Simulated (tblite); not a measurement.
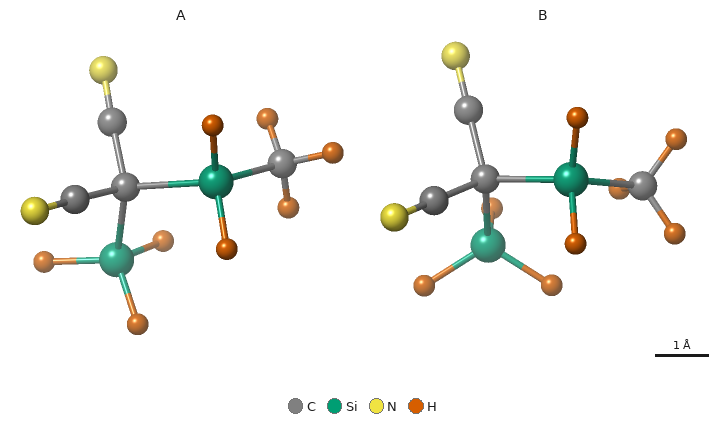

Two geometries of C₄H₈N₂Si₂, drawn at one scale. One is the start of a relaxation, the other its converged end. The picture is a ball-and-stick view, seen from a free direction.

Method: GFN2-xTB geometry optimisation, gas phase (tblite). 

Question: Which of the two is the end point?

Answer: Structure A is the relaxed one. Over 138 geometry steps the energy falls by 0.517 eV. The atom that moves furthest after the best rigid fit is an H atom (1.41 Å). Largest moves by element: H 1.41 Å, C 0.43 Å, N 0.39 Å, Si 0.34 Å. Near-neighbour distances that change, for instance: C–Si 1.839 → 1.943 Å, C–C 1.467 → 1.424 Å, C–Si 1.894 → 1.935 Å, C–H 1.124 → 1.087 Å. Among the angles between lasting bonds that change: Si–C–Si 107.4° → 115.0°, C–Si–H 105.8° → 112.8°, H–Si–H 107.6° → 112.1°. Groups turn about C–Si by about 55°, C–Si by about 40°.

The GFN2-xTB geometry optimisation behind this (16 atoms in its input) took 1.2 s of wall time on one thread of Arm Neoverse V1, with a peak memory of 0.17 GiB. The host was shared with other jobs, which can slow a run.
